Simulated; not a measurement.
# Simulated STM of V(110)-(2x1) missing row, part 3 of 3

What would an STM show on V(110)-(2x1) missing row at several biases?

Plane-wave DFT, PBE-D3(BJ), built-in PAW (the session's first sound run).

So far. Step 2 (Relaxation): The work function of the upper face is 3.66 eV. Step 3 (Band densities for the images): Over the biases and setpoints the corrugation runs from 0.25 to 1.2 Å.

### Step 4. A changed input

Level of this step: plane-wave DFT, PBE-D3(BJ), built-in PAW; Tersoff-Hamann images.

A run with a changed input: it repeats the earlier run that gave the images with kpoints.mp_grid.grid from [12, 24, 1] to [3, 6, 1]; its output block differs too.

File input.yaml:

```yaml
crystal:
  lattice:
    - [5.2307934389, 0.0, 0.0]
    - [0.8717989065, 2.4658196744, 0.0]
    - [0.0, 0.0, 23.4063874376]
  atoms:
    - { symbol: V, position: [0.0, 0.0, 0.3631487355] }
    - { symbol: V, position: [0.5, 0.0, 0.3631487355] }
    - { symbol: V, position: [0.25, 0.5, 0.4543829118] }
    - { symbol: V, position: [0.75, 0.5, 0.4543829118] }
    - { symbol: V, position: [-0.000681094, 0.0238030856, 0.5417446887] }
    - { symbol: V, position: [0.500681094, -0.0238030856, 0.5417446887] }
    - { symbol: V, position: [0.25, 0.5, 0.6164290823] }
kpoints:
  mp_grid: { grid: [3, 6, 1] }
hamiltonian:
  xc: pbe
  dispersion: d3bj
scf:
  occupations: { method: fermi_dirac, width: 0.05 }
  convergence: { dr2_threshold: 1.0e-09 }
  n_extra_bands: 17
efield:
  axis: 3
  dipole_correction: true
  ramp_position: 0.97
  ramp_width: 0.06
output:
  band_densities: [{ e_range: [-0.5, 0] }, { e_range: [0, 0.5] }]
  write_potential: true
  write_density: true
  volumetric_format: npy
```

Started as:

```
dft run input.yaml --threads 2 --pin off --max-ram 3072MiB --backend cpu --events-out ev --progress --plain --runs-dir out
```

Numbers of over 12 decimals in the logs are rounded to 6 here.

The log of the run:

```text
[...]
Crystal: 7 atoms, lattice volume = 301.900 Å³
Basis set: ecut = 420 eV, 5893 PW (Γ)
Bands: 63, of which v1, the nominal top of the filled ones, is band 46 counted from 1 (45 counted from 0)
Symmetry: 2 space group operations
[...]
k-points: 10 of 18
[...]
SCF iter   1: F=—  HF=-20385.311254 eV  |F-HF|=—  |Δ(HF+E_count)|=         —  Δρ=2.09e-2  dr2=1.25e1  ethr=1.77e-3  p=0.106 e·Å  D=6.34e-2 V/Å  ΔV_dip=-1.48 eV  dr2_dipole=5.13e0  V_vac-E_F(+/−)=3.38/4.87 eV  ⟨swp⟩=8.4  Hψ=2684  notcnv=0  defer=10
[...]
SCF iter  13: F=-20385.160400 eV  HF=-20385.160400 eV  |F-HF|=5.46e-11  |Δ(HF+E_count)|=  2.87e-10  Δρ=2.07e-7  dr2=1.70e-10  ethr=1.10e-12  p=0.083 e·Å  D=5.00e-2 V/Å  ΔV_dip=-1.17 eV  dr2_dipole=5.36e-11  V_vac-E_F(+/−)=3.66/4.83 eV  ⟨swp⟩=11.3  Hψ=1848  notcnv=0
SCF 1 converged in 13 iterations: F = -20385.160400 eV  dr2 = 1.70e-10
[...]
SCF converged after 13 iterations
Free energy (F): -20385.160400 eV
[...]
Internal energy: -20385.041573 eV  (E = F + TS)
E sigma→0 (E₀):  -20385.100987 eV
Entropy (-TS):   -0.118827 eV (-16.975 meV/atom)
Fermi energy:    2.444822 eV
Dipole field:    D = 0.049972 V/Å  (p = 0.083374 e·Å, saw-weighted, corrected)
Work function:   Φ+ = 3.6623 eV   Φ− = 4.8319 eV
[...]
--- Band table (eV; the first three rows and the last of 10) ---
  k-point 0: bands = [... 42 lower, 2.1405, 2.2849, 2.4881, 2.6193, 2.7494, 3.1085, 3.2880, 3.5294, ... 13 higher]
  k-point 1: bands = [... 42 lower, 2.0461, 2.1838, 2.2997, 2.3274, 2.4503, 2.6373, 2.9435, 3.0767, ... 13 higher]
  k-point 2: bands = [... 42 lower, 1.8916, 2.1157, 2.1850, 2.5238, 2.8964, 2.9439, 3.2944, 3.4107, ... 13 higher]
  k-point 9: bands = [... 42 lower, 1.8639, 2.0098, 2.0716, 2.2352, 2.3233, 2.5079, 2.8523, 3.1074, ... 13 higher]
--- Band densities, each state counted as filled ---
  window                                       electrons  max residual (eV)  cut levels
  e_range: [-0.5, 0]                            7.777778             3.9e-6           0
  e_range: [0, 0.5]                             5.444444             3.9e-5           0
```

Wall time 14 s (2 threads of Arm Neoverse V1, shared host); peak memory 0.6 GiB; 27 s of CPU time.

```csv
quantity,this run,earlier run,difference
"work function, upper face (eV)",3.662,3.662,1.8e-4
"work function, lower face (eV)",4.832,4.827,0.0052
dipole along the normal (e·Å),0.08337,0.08302,3.6e-4
decay constant at -0.5 V (Å⁻¹),0.9748,0.9845,-0.0097
"corrugation at -0.5 V, setpoint from 3 Å (Å)",0.8441,0.8268,0.017
decay constant at +0.5 V (Å⁻¹),1.019,0.9709,0.048
"corrugation at +0.5 V, setpoint from 3 Å (Å)",0.9941,1.095,-0.10
```

What moves beyond 0.01 in its unit (for the dipole 0.5 % and 5e-5 e·Å, for corrugations under 0.1 Å a tenth of their size): corrugation at +0.5 V, setpoint from 3 Å (-0.101 Å), decay constant at +0.5 V (+0.0481 Å⁻¹) and corrugation at -0.5 V, setpoint from 3 Å (+0.0173 Å).

The change shows in the results, which are not taken further.

### Step 5. A changed input: efield.ramp_width = 0.04

Another changed input: it repeats the earlier run that gave the images with efield.ramp_width from 0.06 to 0.04; its output block differs too.

input.yaml, as its differences from that of step 4:

```diff
@@ -14,3 +14,3 @@
 kpoints:
-  mp_grid: { grid: [3, 6, 1] }
+  mp_grid: { grid: [12, 24, 1] }
 hamiltonian:
@@ -26,3 +26,3 @@
   ramp_position: 0.97
-  ramp_width: 0.06
+  ramp_width: 0.04
 output:
```

The log of the run:

```text
[...]
Crystal: 7 atoms, lattice volume = 301.900 Å³
Basis set: ecut = 420 eV, 5893 PW (Γ)
Bands: 63, of which v1, the nominal top of the filled ones, is band 46 counted from 1 (45 counted from 0)
Symmetry: 2 space group operations
[...]
k-points: 146 of 288
[...]
SCF iter   1: F=—  HF=-20385.394343 eV  |F-HF|=—  |Δ(HF+E_count)|=         —  Δρ=2.42e-2  dr2=1.75e1  ethr=1.77e-3  p=0.105 e·Å  D=6.31e-2 V/Å  ΔV_dip=-1.48 eV  dr2_dipole=7.02e0  V_vac-E_F(+/−)=3.41/4.89 eV  ⟨swp⟩=8.3  Hψ=39649  notcnv=0  defer=145
[...]
SCF iter  11: F=-20385.212109 eV  HF=-20385.212109 eV  |F-HF|=3.97e-10  |Δ(HF+E_count)|=   5.60e-9  Δρ=3.39e-7  dr2=8.95e-10  ethr=1.10e-12  p=0.083 e·Å  D=4.98e-2 V/Å  ΔV_dip=-1.16 eV  dr2_dipole=2.41e-11  V_vac-E_F(+/−)=3.66/4.83 eV  ⟨swp⟩=10.9  Hψ=34797  notcnv=0
SCF 1 converged in 11 iterations: F = -20385.212109 eV  dr2 = 8.95e-10
[...]
SCF converged after 11 iterations
Free energy (F): -20385.212109 eV
[...]
Internal energy: -20385.109377 eV  (E = F + TS)
E sigma→0 (E₀):  -20385.160743 eV
Entropy (-TS):   -0.102732 eV (-14.676 meV/atom)
Fermi energy:    2.429037 eV
Dipole field:    D = 0.049750 V/Å  (p = 0.083002 e·Å, saw-weighted, corrected)
Work function:   Φ+ = 3.6622 eV   Φ− = 4.8266 eV
[...]
--- Band table (eV; the first three rows and the last of 146) ---
  k-point 0: bands = [... 42 lower, 2.1279, 2.2794, 2.4770, 2.6071, 2.7200, 3.0968, 3.2635, 3.5172, ... 13 higher]
  k-point 1: bands = [... 42 lower, 2.1275, 2.2820, 2.4388, 2.6180, 2.7065, 3.0146, 3.2537, 3.4280, ... 13 higher]
  k-point 2: bands = [... 42 lower, 2.1123, 2.2383, 2.3922, 2.6004, 2.7100, 2.8440, 3.0840, 3.3299, ... 13 higher]
  k-point 145: bands = [... 42 lower, 1.9689, 2.1876, 2.5493, 2.5973, 2.7197, 2.9004, 3.3143, 3.5811, ... 13 higher]
--- Band densities, each state counted as filled ---
  window                                       electrons  max residual (eV)  cut levels
  e_range: [-0.5, 0]                            7.326389             7.0e-6           0
  e_range: [0, 0.5]                             4.743056             3.5e-5           0
```

Run time: 3.3 min. Hardware: 2 threads; peak memory 2.7 GiB; 6.6 min of CPU time.

This step gave:

```yaml
dipole_along_the_normal: 0.08300 e·Å
step_between_the_vacuum_levels: -1.164 eV
```

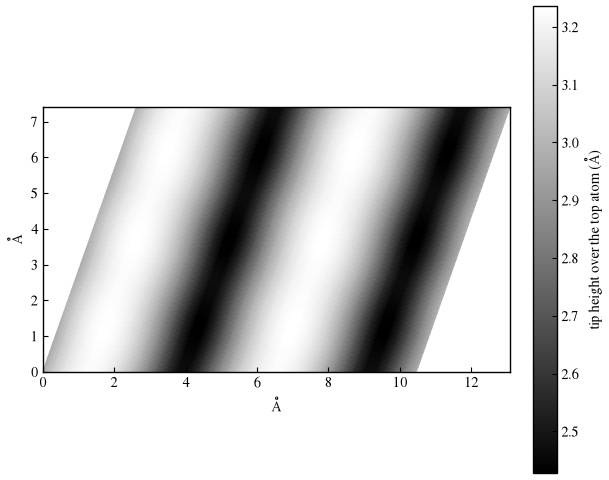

Tip height over the top atom over a1 and a2. Constant current at the density 4.439e-04 e/Å^3, sample bias -0.5 V. The cell is repeated, with its origin at the lower left corner.

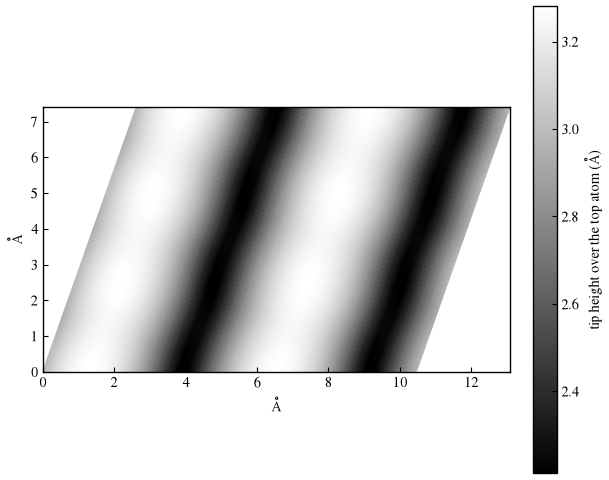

Tip height over the top atom over a1 and a2. Constant current at the density 4.827e-04 e/Å^3, sample bias +0.5 V. The cell is repeated, with its origin at the lower left corner.

```csv
quantity,this run,earlier run,difference
"work function, upper face (eV)",3.662,3.662,6.5e-5
"work function, lower face (eV)",4.827,4.827,-1.1e-4
dipole along the normal (e·Å),0.08300,0.08302,-1.3e-5
decay constant at -0.5 V (Å⁻¹),0.9845,0.9845,4.5e-6
"corrugation at -0.5 V, setpoint from 3 Å (Å)",0.8268,0.8268,3.8e-6
decay constant at +0.5 V (Å⁻¹),0.9709,0.9709,3.2e-6
"corrugation at +0.5 V, setpoint from 3 Å (Å)",1.095,1.095,-2.1e-6
```

Nothing in the table moves by 0.01 in its unit (for the dipole 0.5 % and 5e-5 e·Å). The run took 11 SCF cycles against 12.

### Step 6. Outcome

```
work function                                                       : 3.66 eV
filled states, sample bias -0.1 V, setpoint the mean density at 3 Å : corrugation 1.2 Å, highest over V
filled states, sample bias -0.1 V, setpoint the mean density at 5 Å : corrugation 0.39 Å, highest 1.0 Å off the nearest upper atom (V)
filled states, sample bias -0.5 V, setpoint the mean density at 3 Å : corrugation 0.83 Å, highest over V
filled states, sample bias -0.5 V, setpoint the mean density at 5 Å : corrugation 0.26 Å, highest 1.0 Å off the nearest upper atom (V)
filled states, sample bias -1 V, setpoint the mean density at 3 Å   : corrugation 0.71 Å, highest over V
filled states, sample bias -1 V, setpoint the mean density at 5 Å   : corrugation 0.25 Å, highest 1.3 Å off the nearest upper atom (V)
empty states, sample bias +0.1 V, setpoint the mean density at 3 Å  : corrugation 1.1 Å, highest 1.3 Å off the nearest upper atom (V)
empty states, sample bias +0.1 V, setpoint the mean density at 5 Å  : corrugation 0.40 Å, highest 1.3 Å off the nearest upper atom (V)
empty states, sample bias +0.5 V, setpoint the mean density at 3 Å  : corrugation 1.1 Å, highest 1.3 Å off the nearest upper atom (V)
empty states, sample bias +0.5 V, setpoint the mean density at 5 Å  : corrugation 0.34 Å, highest 1.3 Å off the nearest upper atom (V)
empty states, sample bias +1 V, setpoint the mean density at 3 Å    : corrugation 1.2 Å, highest 1.3 Å off the nearest upper atom (V)
empty states, sample bias +1 V, setpoint the mean density at 5 Å    : corrugation 0.39 Å, highest 1.3 Å off the nearest upper atom (V)
```

In words: The bright spots lie over V or, by bias and height, over a point to the side of V or, by bias and height, over a site between the upper atoms in the filled states and over a site between the upper atoms in the empty states, with corrugations from 0.25 to 1.2 Å. Between 3 and 5 Å the density falls as exp(−2κz) with κ from 0.94 to 1.01 Å⁻¹, so the current drops by a factor of 6.5 to 7.6 per ångström. Windows of 0.1 eV or less hold few states of the mesh, so their images are sensitive to sampling. The Tersoff-Hamann model takes an s-wave tip and leaves out forces between tip and sample. The in-plane cell was held at the value typed in, not relaxed. The main runs have no spin polarisation; a magnetic state could lie lower and would change these results.

[Logs are printed without paths, hosts, clocks, repeated set-up lines and the standing remarks that a program may print on its own settings, such as how far it seeks lower states.]

[Hosts, paths, dates, database ids (printed as entryN), source tags and the programs' standing remarks are cut or masked in the printed files.]
